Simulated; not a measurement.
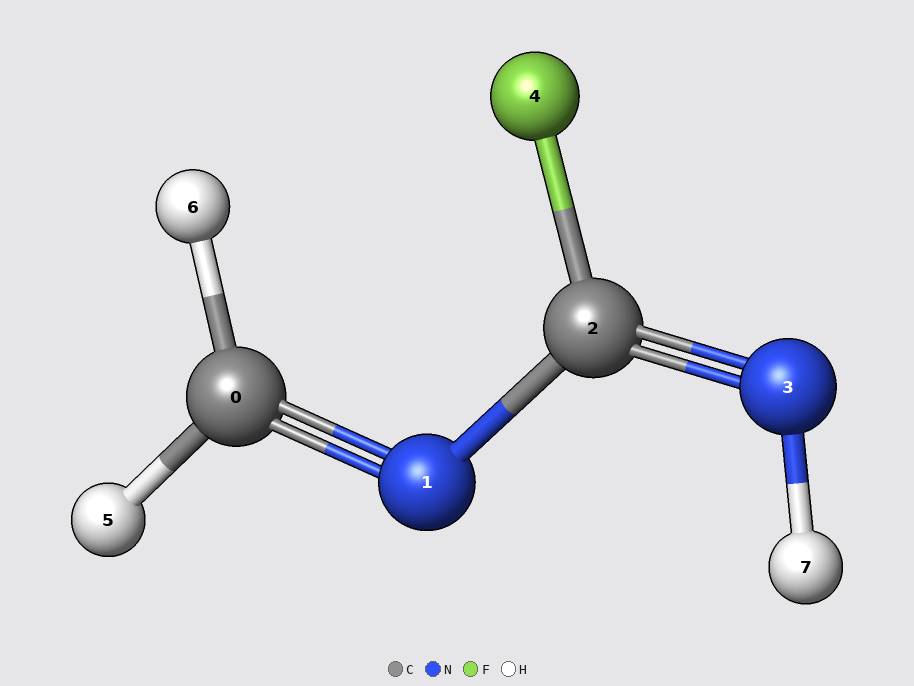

Starting geometry of the run. Atoms are numbered from 0, in the order of the input.

Input:

```yaml
crystal:
  periodic: [false, false, false]
  atoms:
    - {symbol: C, position_ang: [-0.442027, 1.340506, 0.023456]}
    - {symbol: N, position_ang: [-0.557658, 0.112606, 0.310824]}
    - {symbol: C, position_ang: [0.425631, -0.778412, -0.116999]}
    - {symbol: N, position_ang: [0.443911, -2.009139, 0.092470]}
    - {symbol: F, position_ang: [1.431522, -0.238811, -0.814550]}
    - {symbol: H, position_ang: [-1.218877, 2.021179, 0.365621]}
    - {symbol: H, position_ang: [0.391320, 1.754610, -0.547088]}
    - {symbol: H, position_ang: [-0.381522, -2.259639, 0.630366]}
basis:
  gaussian: {orbitals: "6-31G*"}
magnetization: {spin_polarized: true, initial_magnetization: 0}
hamiltonian: {xc: {name: r2SCAN}}
correlation: {method: rpa}
md: {timestep: 0.5 fs, n_steps: 20, ensemble: nve, temperature: 1000, initial_velocities: maxwell_boltzmann, seed: 151}
```

It was started with:

```sh
dft run in.yaml --threads 2 --pin off --events-out ev --progress --plain --max-ram 4352MiB
```

What the program printed:

```
Error: forces are implemented only for Hartree–Fock and Kohn–Sham states of molecules, for MP2, coupled cluster and FCI on these and for active spaces without a correction or with SC-NEVPT2: ask for no forces
```

The program refused the input.

The run behind this (8 atoms in its input) lasted 0.05 s of wall time on 2 threads of Arm Neoverse V1. The host was shared, and the program was a development build.
